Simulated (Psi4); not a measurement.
**Run report: C2H2N2Sn, single-point calculation**

C2H2N2Sn, computed with B3LYP/def2-TZVPP, RKS, core potentials def2 (Psi4 1.11).

The geometry comes from this level: PBE0-D4/def2-TZVP.

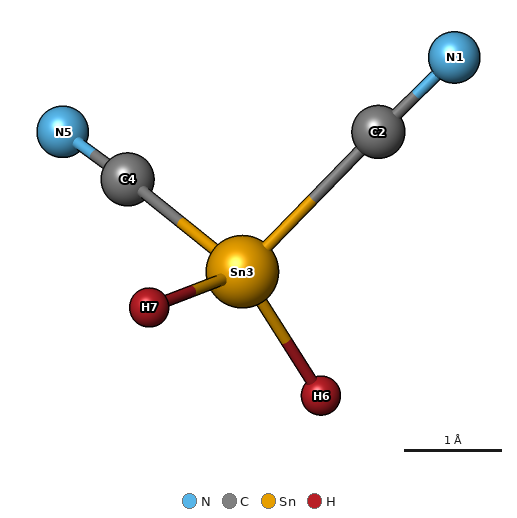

The input geometry (ball-and-stick view, seen at a tilt; atoms are numbered from 1 in the order of the input). Sticks mark near contacts.

### The input (calc.py)
```python
import psi4

psi4.set_memory(1600000000)
psi4.set_num_threads(1)
psi4.set_output_file('run.log', False)

mol = psi4.geometry("""
0 1
N      1.155100     2.513500    -0.842700
C      0.595900     1.521500    -0.671100
Sn    -0.453200    -0.278100    -0.416200
C      0.257200    -1.054400     1.399500
N      0.623600    -1.509700     2.391800
H     -2.095200     0.073600    -0.246800
H     -0.022200    -1.334400    -1.660100
symmetry c1
""")

options = {'basis': 'def2-TZVPP', 'scf_type': 'df', 'guess': 'core'}
psi4.set_options(options)

e, wfn = psi4.energy('b3lyp', return_wfn=True)
print(f'total energy {e:.8f} hartree = {e * 27.211386:.5f} eV')
for k, v in sorted(psi4.core.scalar_variables().items()):
    print(f'{k:45s} {v:18.10f}')
```

Run on 1 thread of Intel Xeon @ 2.90GHz (Ice Lake), 16 GiB of memory available, shared host.

Launch command:
```bash
python calc.py
```

### Log
```
h
    h
    h

    -----------------------------------------------------------------------

    Memory:     1.5 GiB
    Threads:    1
                ecpint, einsums, f̶o̶r̶t̶e̶, gauxc, gcp, g̶d̶m̶a̶, geometric, g̶p̶u̶_̶d̶f̶c̶c̶,
                i̶n̶t̶e̶g̶r̶a̶t̶o̶r̶x̶x̶, i̶p̶i̶, libefp, m̶d̶i̶, m̶p̶2̶d̶, m̶r̶c̶c̶, ooo,
                o̶p̶e̶n̶f̶e̶r̶m̶i̶o̶n̶p̶s̶i̶4̶, pcmsolver, p̶s̶i̶4̶f̶o̶c̶k̶c̶i̶, p̶s̶i̶x̶a̶s̶,
                p̶y̶e̶i̶n̶s̶u̶m̶s̶, r̶e̶s̶p̶, s̶i̶m̶i̶n̶t̶, s̶n̶s̶m̶p̶2̶,
                v̶2̶r̶d̶m̶_̶c̶a̶s̶s̶c̶f̶

   => Loading Basis Set <=

    Name: DEF2-TZVPP
    Role: ORBITAL
    Keyword: BASIS

    !!!  WARNING: ECP capability is in beta. Please check occupations closely.  !!!

         ---------------------------------------------------------
                                   SCF
                              RKS Reference
                        1 Threads,   1525 MiB Core
         ---------------------------------------------------------

  ==> Geometry <==

    Molecular point group: c1
    Full point group: C1

    Geometry (in Angstrom), charge = 0, multiplicity = 1:

       Center              X                  Y                   Z               Mass
    ------------   -----------------  -----------------  -----------------  -----------------
         N            1.277735052130     2.599479982140    -0.719702852001    14.003074004430
         C            0.718535052130     1.607479982140    -0.548102852001    12.000000000000
         SN          -0.330564947870    -0.192120017860    -0.293202852001   119.902201630000
         C            0.379835052130    -0.968420017860     1.522497147999    12.000000000000
         N            0.746235052130    -1.423720017860     2.514797147999    14.003074004430
         H           -1.972564947870     0.159579982140    -0.123802852001     1.007825032230
         H            0.100435052130    -1.248420017860    -1.537102852001     1.007825032230

  Running in c1 symmetry.

  Rotational constants: A =      0.15042  B =      0.06510  C =      0.04648 [cm^-1]
  Rotational constants: A =   4509.58894  B =   1951.64025  C =   1393.47031 [MHz]
  Nuclear repulsion =  198.071568986573311

  Charge       = 0
  Multiplicity = 1
  Electrons    = 50
  Nalpha       = 25
  Nbeta        = 25

  ==> Algorithm <==

  SCF Algorithm Type is DF.
  DIIS enabled.
  MOM disabled.
  Fractional occupation disabled.
  Guess Type is CORE.
  Energy threshold   = 1.00e-06
  Density threshold  = 1.00e-06
  Integral threshold = 1.00e-12

  ==> Primary Basis <==

  Basis Set: DEF2-TZVPP
    Blend: DEF2-TZVPP
    Number of shells: 72
    Number of basis functions: 202
    Number of Cartesian functions: 233
    Spherical Harmonics?: true
    Max angular momentum: 3

  Core potential: DEF2-TZVPP
    Number of shells: 4
    Number of ECP primitives: 18
    Number of ECP core electrons: 28
    Max angular momentum: 3

  ==> DFT Potential <==

   => LibXC <=

    Version 7.1.2

   => Composite Functional: B3LYP <=

    B3LYP Hyb-GGA Exchange-Correlation Functional

    Deriv               =              1
    GGA                 =           TRUE
    Meta                =          FALSE

    Exchange Hybrid     =           TRUE
    MP2 Hybrid          =          FALSE

   => Exchange Functionals <=

    0.0800   Slater exchange
    0.7200         Becke 88

   => Exact (HF) Exchange <=

    0.2000               HF

   => Correlation Functionals <=

    0.1900   Vosko, Wilk & Nusair (VWN5_RPA)
    0.8100   Lee, Yang & Parr

   => LibXC Density Thresholds  <==

    XC_HYB_GGA_XC_B3LYP:  1.00E-15

   => Molecular Quadrature <=

    Radial Scheme          =       TREUTLER
    Pruning Scheme         =           NONE
    Nuclear Scheme         =       TREUTLER

    Blocking Scheme        =         OCTREE
    BS radius alpha        =              1
    Pruning alpha          =              1
    Radial Points          =             75
    Spherical Points       =            302
    Total Points           =         152668
    Total Blocks           =           1213
    Max Points             =            256
    Max Functions          =            192
    Weights Tolerance      =       1.00E-15

   => Loading Basis Set <=

    Name: (DEF2-TZVPP AUX)
    Role: JKFIT
    Keyword: DF_BASIS_SCF

  ==> Integral Setup <==

  DFHelper Memory: AOs need 0.168 GiB; user supplied 0.514 GiB.
  SCF_SUBTYPE=INCORE selected. In-core MEM_DF algorithm will be used.
  Using in-core AOs.

  ==> MemDFJK: Density-Fitted J/K Matrices <==

    J tasked:                   Yes
    K tasked:                   Yes
    wK tasked:                   No
    Memory [MiB]:               526
    Algorithm:                 Core
    Schwarz Cutoff:           1E-12
    Mask sparsity (%):       8.2100
    Fitting Condition:        1E-10

   => Auxiliary Basis Set <=

  Basis Set: (DEF2-TZVPP AUX)
    Blend: DEF2-UNIVERSAL-JKFIT
    Number of shells: 158
    Number of basis functions: 558
    Number of Cartesian functions: 713
    Spherical Harmonics?: true
    Max angular momentum: 5

  Cached 100.0% of DFT collocation blocks in 0.604 [GiB].

  Minimum eigenvalue in the overlap matrix is 4.7533606429E-04.
  Reciprocal condition number of the overlap matrix is 8.3439738848E-05.
    Using symmetric orthogonalization.

  ==> Pre-Iterations <==

  SCF Guess: Core (One-Electron) Hamiltonian.

   -------------------------------------------------------
    Irrep   Nso     Nmo     Nalpha   Nbeta   Ndocc  Nsocc
   -------------------------------------------------------
     A        202     202      25      25      25       0
   -------------------------------------------------------
    Total     202     202      25      25      25       0
   -------------------------------------------------------

  ==> Iterations <==

                           Total Energy        Delta E     RMS |[F,P]|

   @DF-RKS iter   1:  -261.71551095220468   -2.61716e+02   6.01928e-02 ADIIS/DIIS
   @DF-RKS iter   2:  -125.82384145778038    1.35892e+02   6.82873e-02 ADIIS/DIIS
   @DF-RKS iter   3:  -388.87087672552627   -2.63047e+02   1.81594e-02 ADIIS/DIIS
   @DF-RKS iter   4:  -382.25031636575306    6.62056e+00   2.76209e-02 ADIIS/DIIS
   @DF-RKS iter   5:  -399.31050613405205   -1.70602e+01   9.94109e-03 ADIIS/DIIS
   @DF-RKS iter   6:  -401.11886308216492   -1.80836e+00   3.01799e-03 ADIIS/DIIS
   @DF-RKS iter   7:  -401.25501560425062   -1.36153e-01   1.70869e-03 ADIIS/DIIS
   @DF-RKS iter   8:  -401.29656540427749   -4.15498e-02   9.25666e-04 ADIIS/DIIS
   @DF-RKS iter   9:  -401.30550082789847   -8.93542e-03   5.95126e-04 ADIIS/DIIS
   @DF-RKS iter  10:  -401.31141103630040   -5.91021e-03   1.07351e-04 ADIIS/DIIS
   @DF-RKS iter  11:  -401.31163325073550   -2.22214e-04   9.08045e-06 DIIS
   @DF-RKS iter  12:  -401.31163391931750   -6.68582e-07   7.28129e-06 DIIS
   @DF-RKS iter  13:  -401.31163497896500   -1.05965e-06   1.25813e-06 DIIS
   @DF-RKS iter  14:  -401.31163501018040   -3.12154e-08   2.50733e-07 DIIS
  Energy and wave function converged.

  ==> Post-Iterations <==

   Electrons on quadrature grid:
      Ntotal   =   50.0000237583 ; deviation = 2.376e-05

    Orbital Energies [Eh]
    ---------------------

    Doubly Occupied:

       1A    -14.342816     2A    -14.342809     3A    -10.220352
       4A    -10.220346     5A     -5.173041     6A     -3.515112
       7A     -3.513640     8A     -3.511483     9A     -1.101353
      10A     -1.099440    11A     -1.096905    12A     -1.093829
      13A     -1.093615    14A     -0.927324    15A     -0.926285
      16A     -0.628087    17A     -0.495786    18A     -0.447959
      19A     -0.408976    20A     -0.385144    21A     -0.380762
      22A     -0.371029    23A     -0.367633    24A     -0.365161
      25A     -0.360475

    Virtual:

      26A     -0.054620    27A     -0.054329    28A     -0.050152
      29A     -0.041770    30A     -0.006148    31A      0.007845
      32A      0.040537    33A      0.052825    34A      0.059823
      35A      0.083485    36A      0.086844    37A      0.117335
      38A      0.180478    39A      0.187873    40A      0.208640
      41A      0.245061    42A      0.248112    43A      0.265032
      44A      0.266143    45A      0.291485    46A      0.299852
      47A      0.304182    48A      0.317344    49A      0.329426
      50A      0.330922    51A      0.356855    52A      0.377561
      53A      0.392628    54A      0.400058    55A      0.461051
      56A      0.474492    57A      0.480607    58A      0.494706
      59A      0.498910    60A      0.597875    61A      0.605695
      62A      0.625465    63A      0.639651    64A      0.649921
      65A      0.650899    66A      0.681137    67A      0.698871
      68A      0.724360    69A      0.729517    70A      0.734783
      71A      0.784556    72A      0.814377    73A      0.821771
      74A      0.870749    75A      0.936357    76A      0.953383
      77A      0.961203    78A      0.961568    79A      0.987155
      80A      0.992857    81A      1.023892    82A      1.037555
      83A      1.064806    84A      1.117300    85A      1.122866
      86A      1.167466    87A      1.192866    88A      1.211086
      89A      1.213621    90A      1.223357    91A      1.238197
      92A      1.246768    93A      1.247466    94A      1.248304
      95A      1.331570    96A      1.420696    97A      1.423826
      98A      1.455230    99A      1.455762   100A      1.466111
     101A      1.502190   102A      1.538218   103A      1.567408
     104A      1.663263   105A      1.686758   106A      1.716986
     107A      1.746333   108A      1.901746   109A      1.942369
     110A      1.948826   111A      2.236649   112A      2.270236
     113A      2.283588   114A      2.284129   115A      2.296281
     116A      2.310486   117A      2.312608   118A      2.343902
     119A      2.435636   120A      2.437427   121A      2.442793
     122A      2.448755   123A      2.455569   124A      2.494796
     125A      2.565159   126A      2.600271   127A      2.638243
     128A      2.639156   129A      2.645315   130A      2.647173
     131A      2.741438   132A      2.804979   133A      2.828607
     134A      2.834436   135A      2.935216   136A      2.959462
     137A      2.984090   138A      2.995553   139A      2.999857
     140A      3.005493   141A      3.007258   142A      3.049242
     143A      3.197013   144A      3.197477   145A      3.201861
     146A      3.213826   147A      3.237378   148A      3.255266
     149A      3.318113   150A      3.357456   151A      3.362242
     152A      3.379679   153A      3.382308   154A      3.420442
     155A      3.431410   156A      3.463310   157A      3.483526
     158A      3.485655   159A      3.626276   160A      3.728211
     161A      3.812546   162A      3.853012   163A      3.895792
     164A      3.904992   165A      3.936965   166A      3.949545
     167A      3.949743   168A      3.951002   169A      3.957883
     170A      4.196327   171A      4.236204   172A      4.439184
     173A      4.456164   174A      4.456206   175A      4.465547
     176A      4.481122   177A      4.581476   178A      4.583051
     179A      4.584321   180A      4.588291   181A      4.612754
     182A      4.914291   183A      4.917613   184A      4.918087
     185A      4.920206   186A      5.427278   187A      5.444976
     188A      5.453549   189A      5.462720   190A      5.476490
     191A      5.476664   192A      5.774216   193A      5.788671
     194A     22.382917   195A     22.473927   196A     31.916488
     197A     32.001048   198A     36.800078   199A     37.110011
     200A     37.219831   201A     37.231234   202A    112.976366

    Final Occupation by Irrep:
              A
    DOCC [    25 ]
    NA   [    25 ]
    NB   [    25 ]

  @DF-RKS Final Energy:  -401.31163501018040

   => Energetics <=

    Nuclear Repulsion Energy =            198.0715689865733111
    One-Electron Energy =               -1020.9127786150586417
    Two-Electron Energy =                 456.6961799604578687
    DFT Exchange-Correlation Energy =     -35.1666053421529270
    Empirical Dispersion Energy =           0.0000000000000000
    VV10 Nonlocal Energy =                  0.0000000000000000
    Total Energy =                       -401.3116350101803960

Computation Completed

Properties will be evaluated at   0.000000,   0.000000,   0.000000 [a0]

Properties computed using the SCF density matrix

 Multipole Moments:

 ------------------------------------------------------------------------------------
     Multipole            Electronic (a.u.)      Nuclear  (a.u.)        Total (a.u.)
 ------------------------------------------------------------------------------------

 L = 1.  Multiply by 2.5417464519 to convert [e a0] to [Debye]
 Dipole X            :        -23.2230591           21.9462448           -1.2768143
 Dipole Y            :        -13.4958111           12.7541379           -0.7416733
 Dipole Z            :        -20.5977813           19.4654214           -1.1323599
 Magnitude           :                                                    1.8607990

 ------------------------------------------------------------------------------------

	total time  =         13 seconds =       0.22 minutes
```

### Standard output
```
total energy -401.31163501 hartree = -10920.24581 eV
CURRENT ENERGY                                   -401.3116350102
CURRENT REFERENCE ENERGY                         -401.3116350102
DD SOLVATION ENERGY                                 0.0000000000
DFT FUNCTIONAL TOTAL ENERGY                      -401.3116350102
DFT TOTAL ENERGY                                 -401.3116350102
DFT VV10 ENERGY                                     0.0000000000
DFT XC ENERGY                                     -35.1666053422
GRID ELECTRONS ALPHA                               25.0000118792
GRID ELECTRONS BETA                                25.0000118792
GRID ELECTRONS TOTAL                               50.0000237583
NUCLEAR REPULSION ENERGY                          198.0715689866
ONE-ELECTRON ENERGY                             -1020.9127786151
PCM POLARIZATION ENERGY                             0.0000000000
PE ENERGY                                           0.0000000000
SCF ITERATION ENERGY                             -401.3116350102
SCF ITERATIONS                                     14.0000000000
SCF TOTAL ENERGY                                 -401.3116350102
TWO-ELECTRON ENERGY                               456.6961799605
XC GRID RADIAL POINTS                              75.0000000000
XC GRID SPHERICAL POINTS                          302.0000000000
XC GRID TOTAL POINTS                           152668.0000000000
```

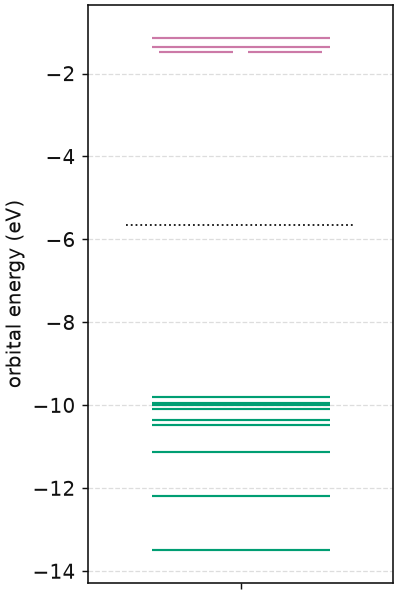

Orbital energies near the frontier; the dotted line parts filled from empty levels, and levels within 0.02 eV of each other stand side by side. Highest filled −9.81 eV, lowest empty −1.49 eV, 8.32 eV apart.

### Summary

| quantity | value |
| --- | --- |
| outcome | converged |
| total energy | −401.311635 hartree |
| basis functions | 202 |
| HOMO | −9.81 eV |
| LUMO | −1.49 eV |
| dipole moment | 4.73 D |
| wall time | 14 s |
| peak memory | 1 GiB |
